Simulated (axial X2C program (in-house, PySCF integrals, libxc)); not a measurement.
# Relativistic diatomic calculation, with input and output: ReBe

- system: ReBe, single determinant with Ω = 7/2.
- method: PBE0, two-component X2C with atomic mean-field Coulomb and Gaunt terms, Re dyall-cv3z, Be dyall-cv3z (cores contracted) (axial X2C program (in-house, PySCF integrals, libxc))

Input file:
```
{"zs": [75, 4], "q": 0, "bas": ["dyall-cv3z", "dyall-cv3z"], "levels": ["PBE0", "HF", "r2SCAN"], "cc": true, "r0": 2.33, "thr": -2.0, "nmax": 90, "npts": 10, "nst": 2, "ntry": 6}
```

The line is the task of a batch: nuclear charges, charge, bases, the levels to run, a first guess of the distance and further settings. This report covers PBE0 with spin-orbit coupling. The log is that of the reference distance 2.199 Å, started from orbitals converged before.

Hardware: 1 thread of Arm Neoverse V1, 24 GiB of memory available, shared host.

The run was one of a batch that the task file lists, launched with:
```bash
python <driver script> task.json out
```

The program's output:
```
two-component X2C + atomic mean field  PBE0
basis functions 239  fitting functions 1141  grid points 5083
iter        total energy     max residual
   1     -16707.512982559     7.12e-05
   2     -16707.512982567     1.52e-05
converged
one-electron -23048.30535215  Coulomb 6622.62058965  exact exchange -83.50185457  xc functional -255.82858631  nuclear repulsion 72.19334392  atomic mean-field constant -14.69112310
```

The points of the curve:

```csv
R (Å),E (hartree),"dipole (D; origin at the first atom, positive when the second is positive)",highest filled (eV),lowest empty (eV)
2.067,−16707.509726,−1.59,−4.99,−2.61
2.133,−16707.512278,−1.53,−4.97,−2.50
2.199,−16707.512983,−1.47,−4.86,−2.39
2.276,−16707.511978,−1.38,−4.72,−2.28
2.353,−16707.509535,−1.29,−4.59,−2.23
```

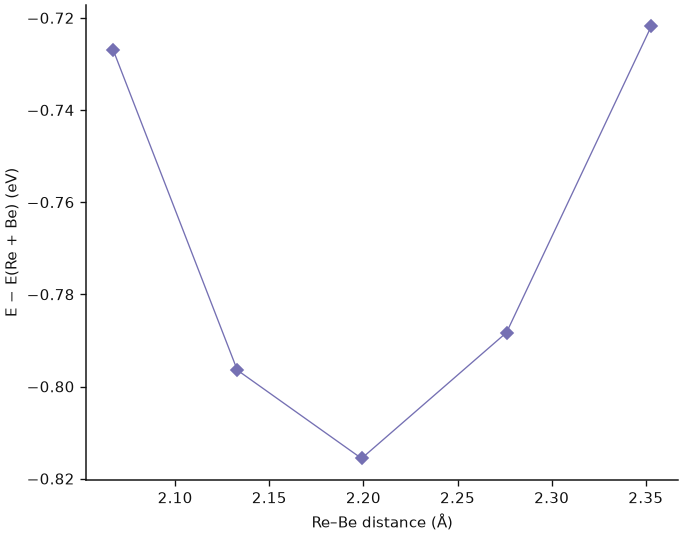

Energy at 5 bond lengths, for one set of occupations held fixed; the line joins the points. A polynomial of degree 3 through 5 points gives rₑ = 2.195 Å, ωₑ = 537.9 cm⁻¹ and Bₑ = 0.4070 cm⁻¹. The minimum lies 0.82 eV below Re + Be, each computed as one determinant at the same level.

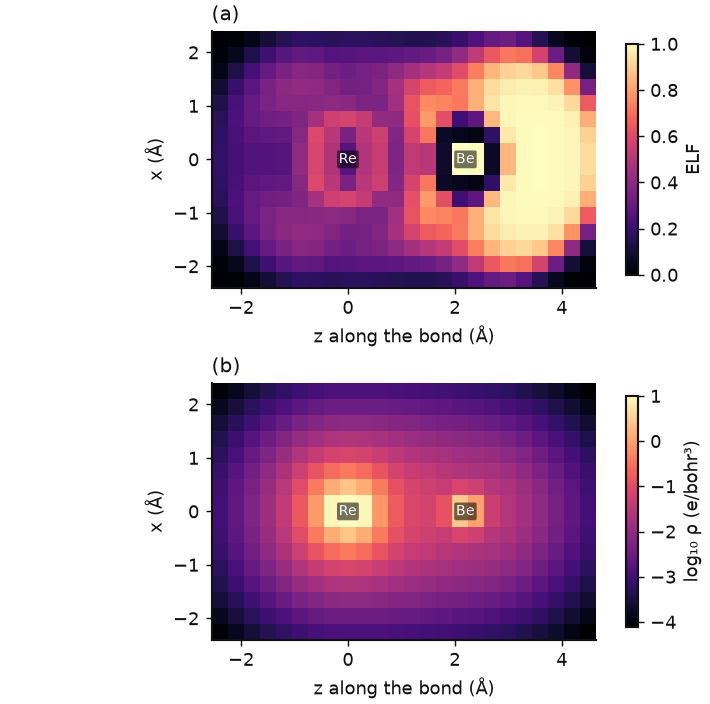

(a) electron localisation function; (b) electron density on a logarithmic scale, in a plane that holds the axis, at 2.20 Å, on points 0.3 Å apart (one half computed, the other mirrored); the structure near the nuclei is finer than these points.

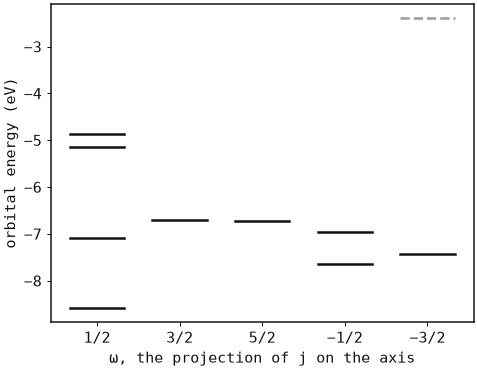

Orbital energies near the frontier at 2.20 Å, filled (solid) and empty (dashed). The highest filled spinor (1/2; 71 % Re d, 21 % Be p) lies at −4.86 eV, the lowest empty one (−3/2; 61 % Re d, 32 % Be p) at −2.39 eV.

Key numbers:

- outcome: converged
- bond length rₑ: 2.195 Å
- ωₑ: 537.9 cm⁻¹
- energy at the minimum: −16707.51298 hartree
- depth below the fragments: 0.82 eV
- wall time: 20 s
- peak memory: 0.65 GiB

Remarks:

To bear in mind: 5 of the 10 points asked for were kept.
